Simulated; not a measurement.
CH₄BClOS

Input file:

```
crystal:
  periodic: [false, false, false]
  atoms:
    - { symbol: O, position_ang: [1.3105, -0.3073, -1.2978] }
    - { symbol: C, position_ang: [0.6697, 0.0453, -0.0794] }
    - { symbol: Cl, position_ang: [1.46, -0.842, 1.2149] }
    - { symbol: B, position_ang: [-0.7821, -0.3656, -0.1156] }
    - { symbol: S, position_ang: [-2.205, 0.8979, 0.1497] }
    - { symbol: H, position_ang: [2.1655, 0.164, -1.2991] }
    - { symbol: H, position_ang: [0.7725, 1.1428, 0.1232] }
    - { symbol: H, position_ang: [-1.1136, -1.4865, -0.313] }
    - { symbol: H, position_ang: [-2.1889, 0.705, 1.5999] }
basis:
  gaussian: { orbitals: "6-31G*" }
hamiltonian:
  xc: pbe
relax:
  f_tol: 0.015
  max_steps: 40
output:
  orbitals: {}
```

Launched as:

```sh
dft run input.yaml --threads 1 --pin off --max-ram 2048MiB --backend cpu --events-out ev --progress --plain --runs-dir out
```

The fields are those of the run's last geometry, not of the input's.

The calculation used RKS PBE/6-31G* in the program.

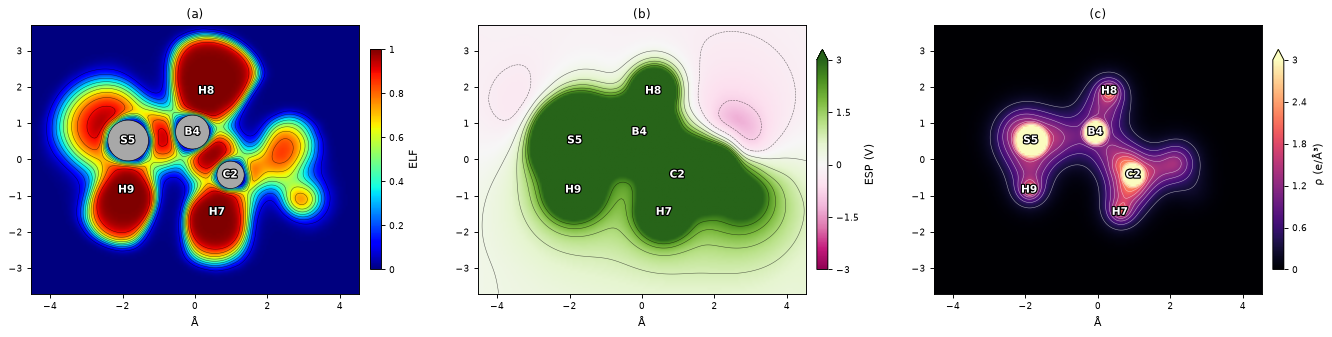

Figure 1. (a) ELF; (b) molecular electrostatic potential; (c) electron density on the plane of atoms C2, B4 and H8. Grey discs cover the atomic cores in the ELF map.

### Interpret the plot.

The section cuts through C, B, S and H sites. C–B (1.58 Å): ρ is about 1.4 e/Å³ halfway; the ELF peaks at about 1 between the atoms (a covalent bond). B–S (1.79 Å): ρ at the midpoint is about 1.2 e/Å³; the ELF peaks at about 0.95 between the atoms (localised, covalent bonding). C–H (1.10 Å): ρ at the midpoint is about 2 e/Å³; the ELF climbs to about 1 towards the hydrogen, as it does in any bond to H: a covalent bond by its length. B–H (1.20 Å): ρ at the midpoint is about 1.2 e/Å³; the ELF climbs to about 1 towards the hydrogen; an ordinary covalent bond to hydrogen. The ELF also peaks beside O1 and S5, away from the bonds: lone-pair regions. In this plane, outside the dense part of the molecule, the potential is most negative (−1.3 V) near O1, which lies off the plane.

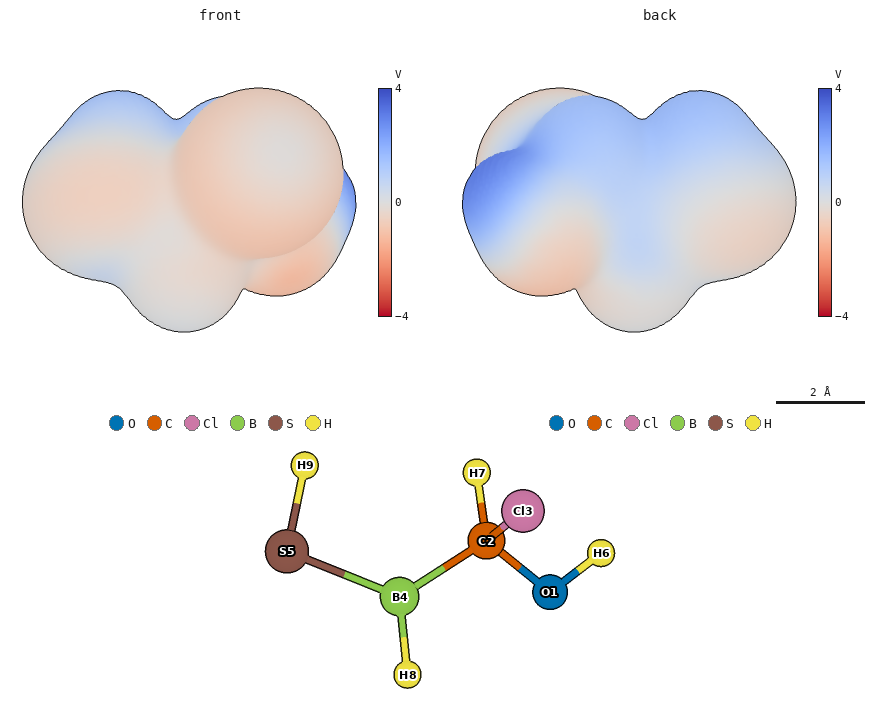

Figure 2. The electrostatic potential painted on the density surface at 0.002 e/bohr³, seen from the front and from behind; red is negative and blue positive. The bare structure is drawn below in the same view.

### Which sites attract a positive test charge, and which a negative one?

A positive charge is drawn to the negative regions and a negative charge to the positive ones. The most negative region (about −1.1 V) lies over O1, the most positive (about +2.9 V) over H6. O1 is a likely acceptor of a hydrogen bond.

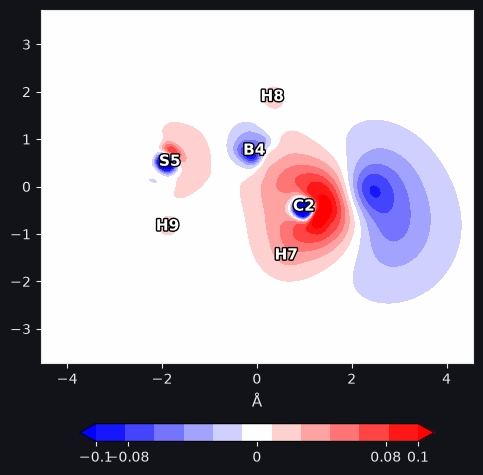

Figure 3. One frontier orbital on the plane of atoms C2, B4 and H8 (values in Å⁻³ᐟ²; the overall sign is arbitrary).

### Which orbital is it: HOMO or LUMO?

The LUMO, at −2.18 eV. Its weight (Hirshfeld) is mainly on B4 (about 40 %), Cl3 (about 20 %), S5 (about 15 %) and C2 (about 15 %).

The PBE/6-31G* relaxation behind this (9 atoms in its input) took 98 s (wall time) on one thread of Intel Xeon at 2.5 GHz (Skylake/Cascade Lake), with a peak memory of 0.18 GiB. The host was shared, so the time is rough. The program was a development build.
